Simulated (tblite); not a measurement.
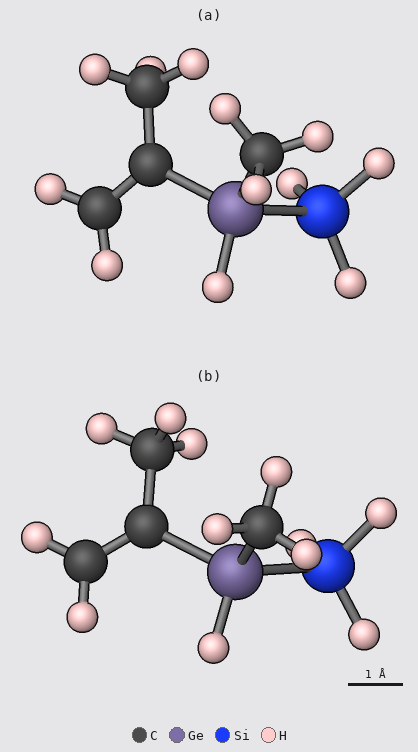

The structure of C4H12GeSi before (top) and after (bottom) a relaxation, at one scale.

A ball-and-stick model, seen from a free direction.

Computed with GFN2-xTB geometry optimisation, gas phase in tblite. 

**Summarise the run.**

The atom that moves furthest after the best rigid fit is an H atom (1.28 Å). Largest moves by element: H 1.28 Å, C 0.47 Å, Si 0.17 Å, Ge 0.10 Å. Some distances before and after: C–Ge 1.918 → 1.986 Å, Ge–Si 2.309 → 2.352 Å, C–Ge 1.945 → 1.977 Å, Ge–H 1.555 → 1.524 Å. Among the angles between lasting bonds that change: C–Ge–H 111.4° → 105.4°, C–C–Ge 116.5° → 122.1°, Si–Ge–H 107.8° → 113.3°. Among other motions, groups turn about C–Ge by about 60°, C–C by about 50°, C–Ge by about 20°. The energy falls by 0.396 eV in 178 geometry steps.

Time and hardware: the GFN2-xTB geometry optimisation behind this (18 atoms in its input) took 5.1 s (wall time) on one thread of Intel Xeon at 2.5 GHz, with a peak memory of 0.18 GiB. The host was shared with other jobs, which can slow a run.
